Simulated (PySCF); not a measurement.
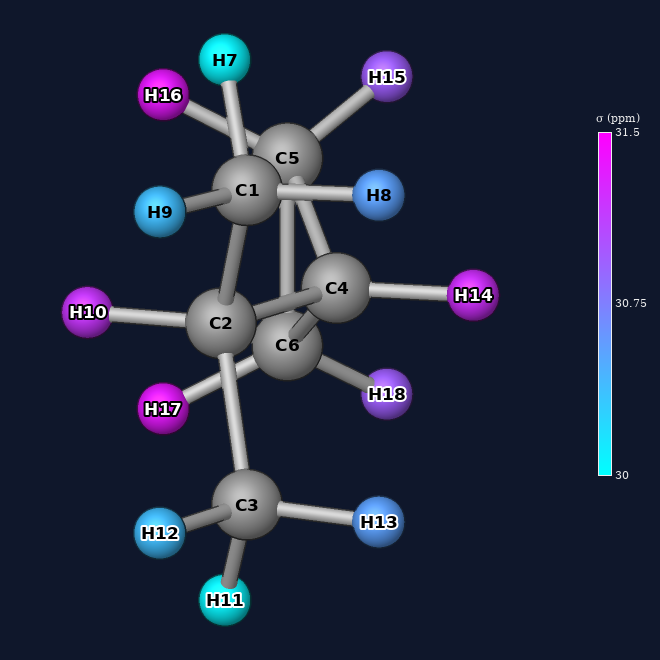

Atoms are coloured by their isotropic NMR shieldings (H only, the others grey). Computed geometry: PBE0-D3(BJ)/def2-SVP optimisation. No frequency run is at hand to confirm it as a minimum. Level of theory: GIAO B97-2/pcSseg-1 NMR shielding, non-relativistic, gas phase (PySCF 2.14.0).

> Which H atom is the most shielded (lowest chemical shift)?

H16, H17 (31.35 to 31.36 ppm).

> Which H atom is the least shielded (highest chemical shift)?

H7, H11 (30.06 ppm).

> How wide is the range of H shifts?

1.30 ppm.

List the isotropic NMR shieldings of the H atoms.

| atom | σ (ppm) |
| --- | --- |
| H7 | 30.06 |
| H8 | 30.55 |
| H9 | 30.38 |
| H10 | 31.18 |
| H11 | 30.06 |
| H12 | 30.38 |
| H13 | 30.55 |
| H14 | 31.22 |
| H15 | 30.94 |
| H16 | 31.36 |
| H17 | 31.35 |
| H18 | 30.94 |

Timing: the B97-2/pcSseg-1 NMR shielding run behind this (18 atoms in its input) needed 15 s of wall time on one thread (processor not recorded).
